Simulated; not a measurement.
**Molecular dynamics, with input and output: SiNH₆ (part 1 of 3)**

The run: molecular dynamics of SiNH₆, multiplicity 2. Method and program: UKS LDA/def2-SVP.

It belongs to a series of runs on one base structure; here: dynamics from the highest image of the converged band. Figures and captions count atoms from 1; the log counts them from 0 in places.

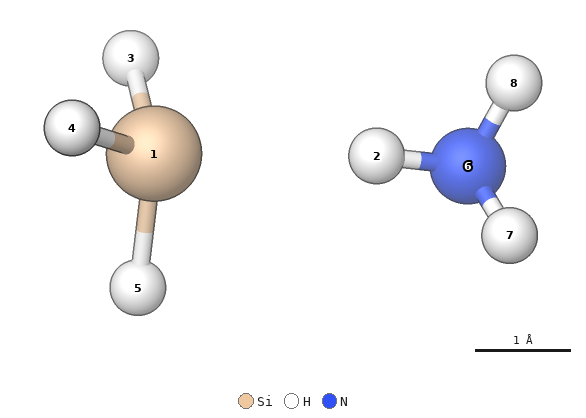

Fig. 1: The structure as given in the input (ball-and-stick view, seen at a tilt; atoms are numbered from 1 in the order of the input).

Results in brief

```tsv
quantity	value
outcome	finished
mean temperature over the second half	165 K
trajectory	200 steps, 100 fs
ensemble	nve
temperature in the input	100.0 K
time step	0.5 fs
potential energy (last step)	−9413.8848 eV
mean-field energy (last step)	−9413.8848 eV
⟨S²⟩ (last step)	0.751
largest force (length of the vector) (last step)	0.681 eV/Å
hardware	1 thread of Arm Neoverse V2, 24 GiB of memory available, shared host
wall time	3.1 min
peak memory	0.1 GiB
```

So short a trajectory is not equilibrated.

Input file
```yaml
crystal:
  periodic: [false, false, false]
  atoms:
    - { symbol: Si, position_ang: [-0.115223, 0.193457, -0.175006] }
    - { symbol: H, position_ang: [0.039638, -0.011241, 2.171826] }
    - { symbol: H, position_ang: [1.373775, 0.215825, -0.393311] }
    - { symbol: H, position_ang: [-0.820855, 1.194614, -1.05129] }
    - { symbol: H, position_ang: [-0.675893, -1.192049, -0.353479] }
    - { symbol: "N", position_ang: [0.248429, -0.354815, 3.135885] }
    - { symbol: H, position_ang: [-0.678852, -0.514328, 3.559747] }
    - { symbol: H, position_ang: [0.630382, 0.468536, 3.627026] }
magnetization:
  spin_polarized: true
  initial_magnetization: 1
basis:
  gaussian: { orbitals: def2-SVP }
hamiltonian:
  xc: lda
md:
  timestep: 0.5
  n_steps: 200
  ensemble: nve
  temperature: 100.0
  initial_velocities: maxwell_boltzmann
  seed: 3974
```

Run as:
```bash
dft run input.yaml --threads 1 --pin off --max-ram 2048MiB --backend cpu --events-out ev --progress --plain --runs-dir out
```

The program's output
```
Engine: dft, aarch64-unknown-linux-gnu
Functional definition: SPW92
  exchange = slater_x
  correlation = pw_c
716 factors; their error is unknown
mean field evaluation 1: about -9406.5332 eV, gradient 4.2e1 eV
mean field evaluation 2: about -9342.0598 eV, gradient 8.8e1 eV
mean field evaluation 4: about -9413.6232 eV, gradient 7.5e0 eV
mean field evaluation 8: about -9413.9150 eV, gradient 2.7e-1 eV
mean field evaluation 16: about -9413.8665 eV, gradient 1.1e-4 eV
mean field -9413.86647237 eV, -345.9532119118 hartree, gradient 2.8e-5 eV, S^2 0.751317; 1 other end points of the search recorded, 0 dependent functions left out
the calculation of the forces begins
reference -9413.86650448 eV, -345.9532130918 hartree; 14, 13 occupied and 48, 49 virtual orbitals, 716 factors
md step     0: t =     0.00 fs  T =   100.0 K  F+E_penalty+E_count = -9413.86647237 eV  E_kin = 0.077556 eV  conserved = -9413.78891637 eV  (39 SCF iters)
these checks for a lower state are left out or cut short: starts, cluster_reference, orbital_swaps, neighbouring_geometries, increment
716 factors; their error is unknown
mean field -9413.86414777 eV, -345.9531264843 hartree, gradient 2.2e-5 eV, S^2 0.751318; 0 other end points of the search recorded, 0 dependent functions left out
the calculation of the forces begins
reference -9413.86417993 eV, -345.9531276659 hartree; 14, 13 occupied and 48, 49 virtual orbitals, 716 factors
md step     1: t =     0.50 fs  T =    97.1 K  F+E_penalty+E_count = -9413.86414777 eV  E_kin = 0.075274 eV  conserved = -9413.78887402 eV  (28 SCF iters)
[... from here on the SCF iterations and repeated set-up lines of each step are left out, up to the last step ...]
md step     2: t =     1.00 fs  T =    88.9 K  F+E_penalty+E_count = -9413.85767616 eV  E_kin = 0.068914 eV  conserved = -9413.78876166 eV  (28 SCF iters)
md step     3: t =     1.50 fs  T =    77.6 K  F+E_penalty+E_count = -9413.84880117 eV  E_kin = 0.060184 eV  conserved = -9413.78861678 eV  (28 SCF iters)
md step     4: t =     2.00 fs  T =    66.1 K  F+E_penalty+E_count = -9413.83977114 eV  E_kin = 0.051283 eV  conserved = -9413.78848794 eV  (28 SCF iters)
md step     5: t =     2.50 fs  T =    57.0 K  F+E_penalty+E_count = -9413.83258752 eV  E_kin = 0.044171 eV  conserved = -9413.78841671 eV  (28 SCF iters)
md step     6: t =     3.00 fs  T =    51.5 K  F+E_penalty+E_count = -9413.82836401 eV  E_kin = 0.039945 eV  conserved = -9413.78841919 eV  (23 SCF iters)
md step     7: t =     3.50 fs  T =    49.8 K  F+E_penalty+E_count = -9413.82707194 eV  E_kin = 0.038590 eV  conserved = -9413.78848145 eV  (28 SCF iters)
md step     8: t =     4.00 fs  T =    50.5 K  F+E_penalty+E_count = -9413.82776116 eV  E_kin = 0.039195 eV  conserved = -9413.78856598 eV  (27 SCF iters)
md step     9: t =     4.50 fs  T =    52.2 K  F+E_penalty+E_count = -9413.82912869 eV  E_kin = 0.040496 eV  conserved = -9413.78863245 eV  (28 SCF iters)
md step    10: t =     5.00 fs  T =    53.5 K  F+E_penalty+E_count = -9413.83014075 eV  E_kin = 0.041485 eV  conserved = -9413.78865538 eV  (28 SCF iters)
md step    11: t =     5.50 fs  T =    53.9 K  F+E_penalty+E_count = -9413.83043122 eV  E_kin = 0.041798 eV  conserved = -9413.78863350 eV  (28 SCF iters)
md step    12: t =     6.00 fs  T =    53.8 K  F+E_penalty+E_count = -9413.83033128 eV  E_kin = 0.041745 eV  conserved = -9413.78858663 eV  (28 SCF iters)
md step    13: t =     6.50 fs  T =    54.2 K  F+E_penalty+E_count = -9413.83056478 eV  E_kin = 0.042020 eV  conserved = -9413.78854503 eV  (28 SCF iters)
md step    14: t =     7.00 fs  T =    55.8 K  F+E_penalty+E_count = -9413.83177814 eV  E_kin = 0.043243 eV  conserved = -9413.78853552 eV  (28 SCF iters)
md step    15: t =     7.50 fs  T =    58.7 K  F+E_penalty+E_count = -9413.83412611 eV  E_kin = 0.045557 eV  conserved = -9413.78856914 eV  (28 SCF iters)
md step    16: t =     8.00 fs  T =    62.5 K  F+E_penalty+E_count = -9413.83709787 eV  E_kin = 0.048461 eV  conserved = -9413.78863699 eV  (28 SCF iters)
md step    17: t =     8.50 fs  T =    65.7 K  F+E_penalty+E_count = -9413.83965077 eV  E_kin = 0.050938 eV  conserved = -9413.78871314 eV  (28 SCF iters)
md step    18: t =     9.00 fs  T =    66.8 K  F+E_penalty+E_count = -9413.84059829 eV  E_kin = 0.051829 eV  conserved = -9413.78876969 eV  (28 SCF iters)
md step    19: t =     9.50 fs  T =    64.9 K  F+E_penalty+E_count = -9413.83907912 eV  E_kin = 0.050299 eV  conserved = -9413.78878014 eV  (28 SCF iters)
md step    20: t =    10.00 fs  T =    59.6 K  F+E_penalty+E_count = -9413.83495793 eV  E_kin = 0.046225 eV  conserved = -9413.78873317 eV  (28 SCF iters)
md step    21: t =    10.50 fs  T =    52.0 K  F+E_penalty+E_count = -9413.82900036 eV  E_kin = 0.040364 eV  conserved = -9413.78863587 eV  (28 SCF iters)
md step    22: t =    11.00 fs  T =    44.2 K  F+E_penalty+E_count = -9413.82275717 eV  E_kin = 0.034244 eV  conserved = -9413.78851334 eV  (28 SCF iters)
md step    23: t =    11.50 fs  T =    38.4 K  F+E_penalty+E_count = -9413.81816380 eV  E_kin = 0.029761 eV  conserved = -9413.78840299 eV  (28 SCF iters)
md step    24: t =    12.00 fs  T =    36.9 K  F+E_penalty+E_count = -9413.81695121 eV  E_kin = 0.028608 eV  conserved = -9413.78834312 eV  (22 SCF iters)
md step    25: t =    12.50 fs  T =    40.9 K  F+E_penalty+E_count = -9413.82005057 eV  E_kin = 0.031692 eV  conserved = -9413.78835821 eV  (22 SCF iters)
md step    26: t =    13.00 fs  T =    50.0 K  F+E_penalty+E_count = -9413.82721793 eV  E_kin = 0.038771 eV  conserved = -9413.78844710 eV  (22 SCF iters)
md step    27: t =    13.50 fs  T =    62.5 K  F+E_penalty+E_count = -9413.83705809 eV  E_kin = 0.048477 eV  conserved = -9413.78858088 eV  (28 SCF iters)
md step    28: t =    14.00 fs  T =    75.8 K  F+E_penalty+E_count = -9413.84747382 eV  E_kin = 0.058760 eV  conserved = -9413.78871395 eV  (39 SCF iters)
md step    29: t =    14.50 fs  T =    87.1 K  F+E_penalty+E_count = -9413.85636902 eV  E_kin = 0.067565 eV  conserved = -9413.78880376 eV  (28 SCF iters)
md step    30: t =    15.00 fs  T =    94.7 K  F+E_penalty+E_count = -9413.86230633 eV  E_kin = 0.073478 eV  conserved = -9413.78882868 eV  (28 SCF iters)
md step    31: t =    15.50 fs  T =    98.1 K  F+E_penalty+E_count = -9413.86484735 eV  E_kin = 0.076053 eV  conserved = -9413.78879447 eV  (28 SCF iters)
md step    32: t =    16.00 fs  T =    97.7 K  F+E_penalty+E_count = -9413.86447621 eV  E_kin = 0.075748 eV  conserved = -9413.78872820 eV  (28 SCF iters)
md step    33: t =    16.50 fs  T =    94.8 K  F+E_penalty+E_count = -9413.86220760 eV  E_kin = 0.073550 eV  conserved = -9413.78865769 eV  (28 SCF iters)
md step    34: t =    17.00 fs  T =    90.9 K  F+E_penalty+E_count = -9413.85912979 eV  E_kin = 0.070525 eV  conserved = -9413.78860503 eV  (29 SCF iters)
md step    35: t =    17.50 fs  T =    87.0 K  F+E_penalty+E_count = -9413.85607159 eV  E_kin = 0.067496 eV  conserved = -9413.78857605 eV  (29 SCF iters)
md step    36: t =    18.00 fs  T =    83.7 K  F+E_penalty+E_count = -9413.85350267 eV  E_kin = 0.064938 eV  conserved = -9413.78856481 eV  (29 SCF iters)
md step    37: t =    18.50 fs  T =    81.3 K  F+E_penalty+E_count = -9413.85161496 eV  E_kin = 0.063054 eV  conserved = -9413.78856074 eV  (29 SCF iters)
md step    38: t =    19.00 fs  T =    79.8 K  F+E_penalty+E_count = -9413.85047720 eV  E_kin = 0.061920 eV  conserved = -9413.78855685 eV  (29 SCF iters)
md step    39: t =    19.50 fs  T =    79.4 K  F+E_penalty+E_count = -9413.85015606 eV  E_kin = 0.061606 eV  conserved = -9413.78854984 eV  (29 SCF iters)
md step    40: t =    20.00 fs  T =    80.2 K  F+E_penalty+E_count = -9413.85076583 eV  E_kin = 0.062224 eV  conserved = -9413.78854139 eV  (29 SCF iters)
md step    41: t =    20.50 fs  T =    82.4 K  F+E_penalty+E_count = -9413.85244353 eV  E_kin = 0.063908 eV  conserved = -9413.78853587 eV  (29 SCF iters)
md step    42: t =    21.00 fs  T =    86.1 K  F+E_penalty+E_count = -9413.85527976 eV  E_kin = 0.066741 eV  conserved = -9413.78853840 eV  (29 SCF iters)
md step    43: t =    21.50 fs  T =    91.1 K  F+E_penalty+E_count = -9413.85923503 eV  E_kin = 0.070681 eV  conserved = -9413.78855411 eV  (29 SCF iters)
md step    44: t =    22.00 fs  T =    97.3 K  F+E_penalty+E_count = -9413.86406193 eV  E_kin = 0.075477 eV  conserved = -9413.78858523 eV  (28 SCF iters)
md step    45: t =    22.50 fs  T =   104.0 K  F+E_penalty+E_count = -9413.86926115 eV  E_kin = 0.080629 eV  conserved = -9413.78863181 eV  (29 SCF iters)
md step    46: t =    23.00 fs  T =   110.1 K  F+E_penalty+E_count = -9413.87409273 eV  E_kin = 0.085405 eV  conserved = -9413.78868755 eV  (28 SCF iters)
md step    47: t =    23.50 fs  T =   114.7 K  F+E_penalty+E_count = -9413.87768509 eV  E_kin = 0.088946 eV  conserved = -9413.78873887 eV  (28 SCF iters)
md step    48: t =    24.00 fs  T =   116.7 K  F+E_penalty+E_count = -9413.87925092 eV  E_kin = 0.090484 eV  conserved = -9413.78876728 eV  (29 SCF iters)
md step    49: t =    24.50 fs  T =   115.5 K  F+E_penalty+E_count = -9413.87836262 eV  E_kin = 0.089603 eV  conserved = -9413.78876002 eV  (28 SCF iters)
md step    50: t =    25.00 fs  T =   111.5 K  F+E_penalty+E_count = -9413.87515825 eV  E_kin = 0.086443 eV  conserved = -9413.78871514 eV  (29 SCF iters)
md step    51: t =    25.50 fs  T =   105.4 K  F+E_penalty+E_count = -9413.87036703 eV  E_kin = 0.081722 eV  conserved = -9413.78864458 eV  (28 SCF iters)
md step    52: t =    26.00 fs  T =    98.7 K  F+E_penalty+E_count = -9413.86511864 eV  E_kin = 0.076550 eV  conserved = -9413.78856902 eV  (28 SCF iters)
md step    53: t =    26.50 fs  T =    93.0 K  F+E_penalty+E_count = -9413.86062483 eV  E_kin = 0.072117 eV  conserved = -9413.78850746 eV  (28 SCF iters)
md step    54: t =    27.00 fs  T =    89.5 K  F+E_penalty+E_count = -9413.85788422 eV  E_kin = 0.069414 eV  conserved = -9413.78847016 eV  (28 SCF iters)
md step    55: t =    27.50 fs  T =    89.0 K  F+E_penalty+E_count = -9413.85751733 eV  E_kin = 0.069059 eV  conserved = -9413.78845806 eV  (29 SCF iters)
md step    56: t =    28.00 fs  T =    91.9 K  F+E_penalty+E_count = -9413.85974376 eV  E_kin = 0.071277 eV  conserved = -9413.78846688 eV  (29 SCF iters)
md step    57: t =    28.50 fs  T =    97.9 K  F+E_penalty+E_count = -9413.86444251 eV  E_kin = 0.075951 eV  conserved = -9413.78849160 eV  (28 SCF iters)
md step    58: t =    29.00 fs  T =   106.6 K  F+E_penalty+E_count = -9413.87122814 eV  E_kin = 0.082700 eV  conserved = -9413.78852853 eV  (28 SCF iters)
md step    59: t =    29.50 fs  T =   117.2 K  F+E_penalty+E_count = -9413.87950859 eV  E_kin = 0.090934 eV  conserved = -9413.78857496 eV  (28 SCF iters)
md step    60: t =    30.00 fs  T =   128.8 K  F+E_penalty+E_count = -9413.88852891 eV  E_kin = 0.099901 eV  conserved = -9413.78862750 eV  (29 SCF iters)
md step    61: t =    30.50 fs  T =   140.2 K  F+E_penalty+E_count = -9413.89742573 eV  E_kin = 0.108745 eV  conserved = -9413.78868047 eV  (29 SCF iters)
md step    62: t =    31.00 fs  T =   150.3 K  F+E_penalty+E_count = -9413.90531845 eV  E_kin = 0.116593 eV  conserved = -9413.78872530 eV  (29 SCF iters)
md step    63: t =    31.50 fs  T =   158.2 K  F+E_penalty+E_count = -9413.91144701 eV  E_kin = 0.122694 eV  conserved = -9413.78875280 eV  (29 SCF iters)
md step    64: t =    32.00 fs  T =   163.2 K  F+E_penalty+E_count = -9413.91532927 eV  E_kin = 0.126576 eV  conserved = -9413.78875311 eV  (28 SCF iters)
md step    65: t =    32.50 fs  T =   165.3 K  F+E_penalty+E_count = -9413.91689886 eV  E_kin = 0.128174 eV  conserved = -9413.78872518 eV  (26 SCF iters)
md step    66: t =    33.00 fs  T =   164.9 K  F+E_penalty+E_count = -9413.91654491 eV  E_kin = 0.127871 eV  conserved = -9413.78867346 eV  (27 SCF iters)
md step    67: t =    33.50 fs  T =   163.0 K  F+E_penalty+E_count = -9413.91504380 eV  E_kin = 0.126434 eV  conserved = -9413.78860973 eV  (27 SCF iters)
md step    68: t =    34.00 fs  T =   161.0 K  F+E_penalty+E_count = -9413.91338850 eV  E_kin = 0.124841 eV  conserved = -9413.78854795 eV  (27 SCF iters)
md step    69: t =    34.50 fs  T =   160.0 K  F+E_penalty+E_count = -9413.91257114 eV  E_kin = 0.124070 eV  conserved = -9413.78850139 eV  (27 SCF iters)
md step    70: t =    35.00 fs  T =   161.0 K  F+E_penalty+E_count = -9413.91336476 eV  E_kin = 0.124883 eV  conserved = -9413.78848195 eV  (27 SCF iters)
md step    71: t =    35.50 fs  T =   164.6 K  F+E_penalty+E_count = -9413.91613987 eV  E_kin = 0.127645 eV  conserved = -9413.78849465 eV  (28 SCF iters)
md step    72: t =    36.00 fs  T =   170.5 K  F+E_penalty+E_count = -9413.92077631 eV  E_kin = 0.132241 eV  conserved = -9413.78853555 eV  (28 SCF iters)
md step    73: t =    36.50 fs  T =   178.1 K  F+E_penalty+E_count = -9413.92671870 eV  E_kin = 0.138128 eV  conserved = -9413.78859097 eV  (28 SCF iters)
md step    74: t =    37.00 fs  T =   186.4 K  F+E_penalty+E_count = -9413.93318237 eV  E_kin = 0.144539 eV  conserved = -9413.78864311 eV  (28 SCF iters)
md step    75: t =    37.50 fs  T =   194.4 K  F+E_penalty+E_count = -9413.93942665 eV  E_kin = 0.150750 eV  conserved = -9413.78867688 eV  (27 SCF iters)
md step    76: t =    38.00 fs  T =   201.5 K  F+E_penalty+E_count = -9413.94497331 eV  E_kin = 0.156285 eV  conserved = -9413.78868871 eV  (28 SCF iters)
md step    77: t =    38.50 fs  T =   207.6 K  F+E_penalty+E_count = -9413.94966570 eV  E_kin = 0.160980 eV  conserved = -9413.78868529 eV  (29 SCF iters)
md step    78: t =    39.00 fs  T =   212.6 K  F+E_penalty+E_count = -9413.95356683 eV  E_kin = 0.164888 eV  conserved = -9413.78867899 eV  (28 SCF iters)
md step    79: t =    39.50 fs  T =   216.7 K  F+E_penalty+E_count = -9413.95676770 eV  E_kin = 0.168088 eV  conserved = -9413.78867986 eV  (28 SCF iters)
md step    80: t =    40.00 fs  T =   219.9 K  F+E_penalty+E_count = -9413.95922253 eV  E_kin = 0.170530 eV  conserved = -9413.78869274 eV  (28 SCF iters)
md step    81: t =    40.50 fs  T =   221.8 K  F+E_penalty+E_count = -9413.96069369 eV  E_kin = 0.171984 eV  conserved = -9413.78870965 eV  (28 SCF iters)
md step    82: t =    41.00 fs  T =   222.0 K  F+E_penalty+E_count = -9413.96086330 eV  E_kin = 0.172146 eV  conserved = -9413.78871698 eV  (28 SCF iters)
md step    83: t =    41.50 fs  T =   220.3 K  F+E_penalty+E_count = -9413.95955625 eV  E_kin = 0.170857 eV  conserved = -9413.78869935 eV  (28 SCF iters)
md step    84: t =    42.00 fs  T =   217.0 K  F+E_penalty+E_count = -9413.95697907 eV  E_kin = 0.168329 eV  conserved = -9413.78864975 eV  (27 SCF iters)
md step    85: t =    42.50 fs  T =   213.1 K  F+E_penalty+E_count = -9413.95383502 eV  E_kin = 0.165260 eV  conserved = -9413.78857512 eV  (27 SCF iters)
md step    86: t =    43.00 fs  T =   209.8 K  F+E_penalty+E_count = -9413.95122788 eV  E_kin = 0.162732 eV  conserved = -9413.78849539 eV  (27 SCF iters)
```
